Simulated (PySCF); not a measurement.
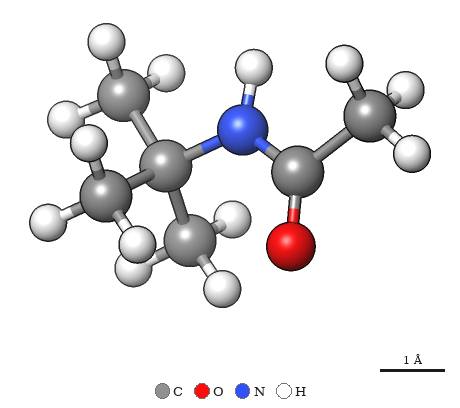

Starting structure of C6H13NO. Style: ball-and-stick. Shown at a tilt.

The start comes from GFN2-xTB.

Theory: PBE0-D3(BJ)/def2-SVP geometry optimisation, gas phase in PySCF 2.14.0, density-fitted response routines.

```xyz
21

C     2.9368   -0.5618   -0.0016
C     1.4562   -0.8685    0.1450
O     1.0342   -1.9800    0.3833
N     0.6752    0.2229   -0.0147
C    -0.7838    0.2527    0.1069
C    -1.2337    1.6900   -0.1528
C    -1.1811   -0.1823    1.5203
C    -1.4015   -0.6901   -0.9291
H     3.5036   -1.4796    0.1211
H     3.2455    0.1523    0.7591
H     3.1420   -0.1413   -0.9835
H     1.1274    1.1033   -0.2011
H    -2.3152    1.7587   -0.0759
H    -0.9416    2.0099   -1.1514
H    -0.7952    2.3687    0.5764
H    -2.2615   -0.1611    1.6322
H    -0.7376    0.4812    2.2598
H    -0.8277   -1.1931    1.7015
H    -1.0418   -1.7008   -0.7604
H    -1.1242   -0.3823   -1.9352
H    -2.4848   -0.6821   -0.8455
```

> Predict the outcome.

The energy falls by 0.045 eV in 4 geometry steps. Largest force component: 0.57 eV/Å at the start, 0.016 eV/Å at the end. The largest move after the best rigid fit is that of H10, 0.065 Å. By element the largest moves are H 0.065 Å, O 0.055 Å, C 0.031 Å, N 0.013 Å. Near-neighbour distances that change, for instance: C1–H10 1.088 → 1.101 Å, C2–N4 1.352 → 1.360 Å, C2–O3 1.212 → 1.217 Å. The run took of the order of 70 core-seconds on a shared host.

Final geometry:

```xyz
21

C     2.9561   -0.5693   -0.0111
C     1.4762   -0.8507    0.1607
O     1.0562   -1.9613    0.4299
N     0.6754    0.2353   -0.0100
C    -0.7869    0.2445    0.1117
C    -1.2365    1.6808   -0.1456
C    -1.1993   -0.1859    1.5218
C    -1.4024   -0.6895   -0.9334
H     3.5044   -1.5107    0.1048
H     3.3084    0.1495    0.7448
H     3.1671   -0.1446   -1.0045
H     1.1229    1.1172   -0.2204
H    -2.3302    1.7575   -0.0677
H    -0.9464    2.0125   -1.1556
H    -0.7971    2.3723    0.5912
H    -2.2945   -0.1584    1.6251
H    -0.7635    0.4895    2.2740
H    -0.8492   -1.2067    1.7234
H    -1.0497   -1.7173   -0.7763
H    -1.1194   -0.3719   -1.9487
H    -2.5004   -0.6758   -0.8599
```

The end point in the same view:

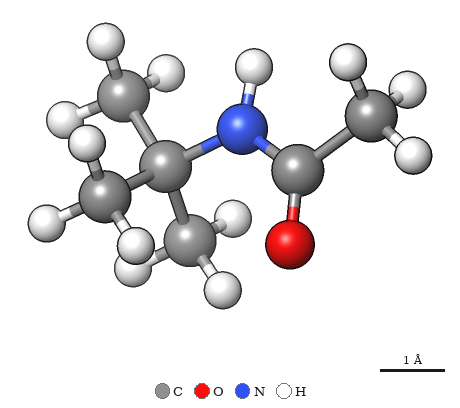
